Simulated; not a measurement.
SiClF₂: several calculations on one system

## 1. Relaxation

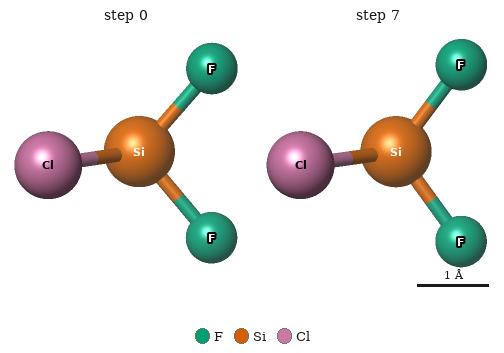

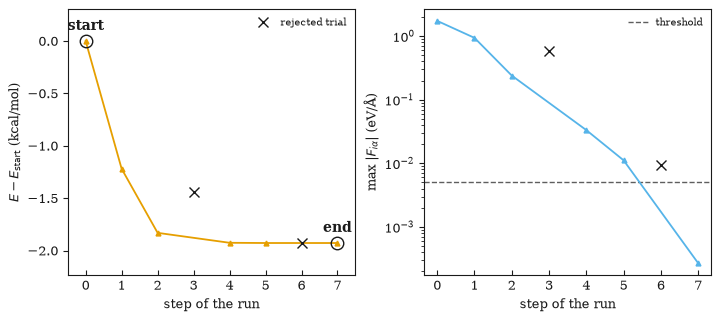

First and last geometry of a relaxation of SiClF$_{2}$ (multiplicity 2), with the history of the run. Style: ball-and-stick. Shown at a tilt.

All numbers below come from UKS PBE0-D4/def2-TZVP. Set-up: force threshold 0.005 eV/Å; at most 200 steps.

**Did the run converge, and what did it change?**

It converged. The Si atom moves most after the best rigid fit: 0.067 Å. Largest moves by element: Si 0.067 Å, F 0.065 Å, Cl 0.004 Å. Some distances before and after: Cl–Si 1.995 → 2.036 Å, F–Si 1.605 → 1.585 Å. Among the angles between lasting bonds that change: F–Si–F 98.8° → 107.0°. The energy falls by 1.93 kcal/mol in 5 accepted moves (7 points after the start). The largest force component goes from 1.7 to 0.00027 eV/Å. The line search rejected the trial steps at points 3, 6 of the run, counted from 0. The run took roughly 30 core-seconds on a shared host.

## 2. Relaxation

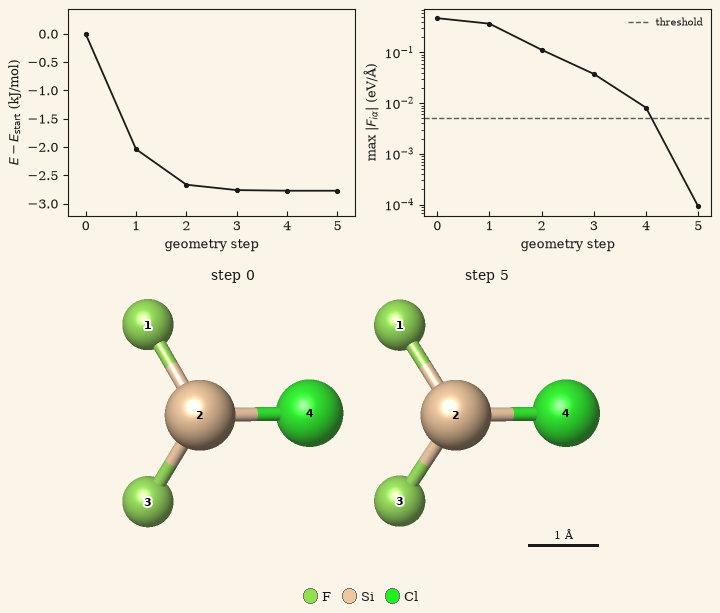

First and last geometry of a constrained relaxation of SiClF2 (multiplicity 2), with the history of the run. A ball-and-stick model, seen face on.

Theory: UKS PBE0-D4/def2-TZVP. Settings: held fixed: the distance between atoms 2 (Si) and 4 (Cl), counting from 1; force threshold 0.005 eV/Å; at most 200 steps.

Did the run converge, and what did it change?

It converged. The atom that moves furthest after the best rigid fit is Cl4 (0.039 Å). Largest moves by element: Cl 0.039 Å, F 0.033 Å, Si 0.032 Å. Among the contacts that change: F1–Si2 1.585 → 1.599 Å. Bond angles that change, for instance: F1–Si2–Cl4 108.9° → 111.7°, F1–Si2–F3 107.0° → 104.6°. Over 5 geometry steps the energy falls by 2.77 kJ/mol. Largest force component: 0.47 eV/Å at the start, under 0.0001 eV/Å at the end.

| step | E − E(0), kJ/mol | largest force component, eV/Å |
| --- | --- | --- |
| 0 | 0.00 | 0.4747 |
| 1 | -2.04 | 0.3698 |
| 2 | -2.66 | 0.1130 |
| 3 | -2.76 | 0.0378 |
| 4 | -2.77 | 0.0082 |
| 5 | -2.77 | 0.0001 |

## 3. Scan

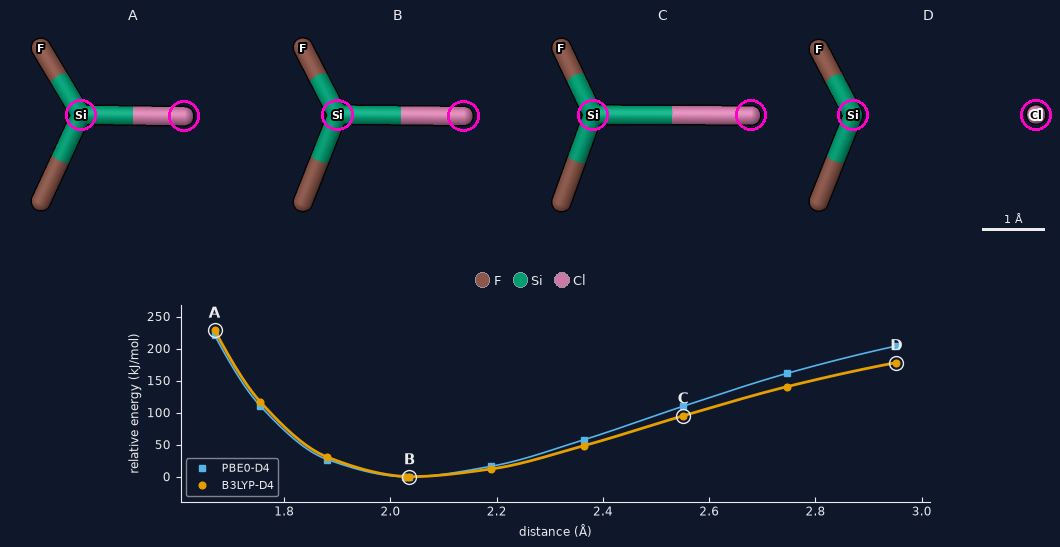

Energy scan for SiClF2 (multiplicity 2), in which the Si–Cl bond length is varied, with all other coordinates relaxed. The lettered frames are marked on the plot, at the values of B3LYP-D4. A stick model, seen at a tilt. The ringed atoms are those of the scanned coordinate.

Single-point energies from the program with B3LYP-D4, PBE0-D4 in the def2-TZVPP basis, on geometries relaxed under the constraint at PBE0-D4/def2-TZVP. Energies are counted from the PBE0-D4/def2-TZVP minimum geometry at the same level.

### Read off the main features of the energy profile.

With B3LYP-D4: of the computed points the lowest is at the distance 2.036 Å, 0.0 kJ/mol. At the ends of the scan the energy is 228.7 kJ/mol (1.669 Å) and 178.1 kJ/mol (2.952 Å). The curvature at the lowest point is about 19 eV/Å² (3 mdyn/Å). The well is steeper on the short side, as for any bond. At 1.669 Å the levels give PBE0-D4 220.7 kJ/mol, B3LYP-D4 228.7 kJ/mol.

## 4. Scan

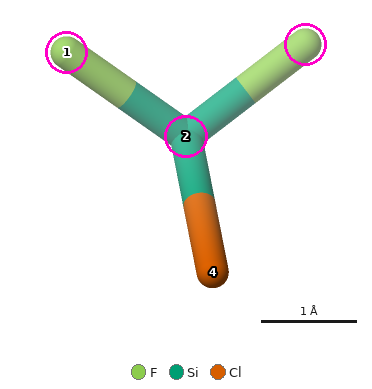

SiClF$_{2}$ (multiplicity 2): the F3–Si2–F1 angle is varied, with the rest of the molecule carried along rigidly. The picture shows the minimum geometry. The ringed atoms are those of the scanned coordinate. A stick model, seen onto the plane of the angle.

Computed with an electronic-structure code: PBE-D4, CCSD(T), wB97M-V, basis def2-TZVPP, on geometries moved rigidly from the minimum at PBE0-D4/def2-TZVP. Coupled cluster with a frozen core. Energies are counted from the PBE0-D4/def2-TZVP minimum geometry at the same level.

```xyz
4

F     1.3081    0.1290    0.7980
Si    0.2212   -0.3165   -0.2657
F    -0.8718   -1.1574    0.5149
Cl   -0.6576    1.3449   -1.0473
```

**Give the energy at each point (the angle: 83.0, 89.0, 95.0, 101.0, 107.0, 113.0, 119.0, 125.0, 131.0°).**

Energies in eV.

| angle (°) | PBE-D4 | CCSD(T) | wB97M-V |
| --- | --- | --- | --- |
| 83.0 | 0.730 | 0.768 | 0.725 |
| 89.0 | 0.369 | 0.388 | 0.362 |
| 95.0 | 0.151 | 0.158 | 0.145 |
| 101.0 | 0.036 | 0.037 | 0.033 |
| 107.0 | 0.000 | 0.000 | 0.000 |
| 113.0 | 0.027 | 0.031 | 0.031 |
| 119.0 | 0.106 | 0.121 | 0.116 |
| 125.0 | 0.232 | 0.261 | 0.248 |
| 131.0 | 0.397 | 0.448 | 0.420 |

With PBE-D4: the lowest computed point lies at the angle 107.0° (0.000 eV). At the ends of the scan the energy is 0.730 eV (83.0°) and 0.397 eV (131.0°). The curvature at the lowest point is about 5.9 eV/rad². At 83.0° the levels give wB97M-V 0.725 eV, PBE-D4 0.730 eV, CCSD(T) 0.768 eV. Closest to CCSD(T) there is PBE-D4.

The computed profile:

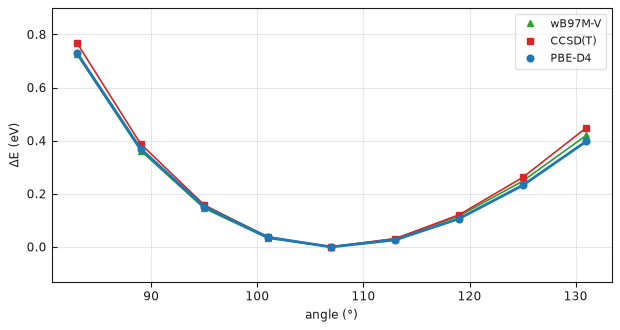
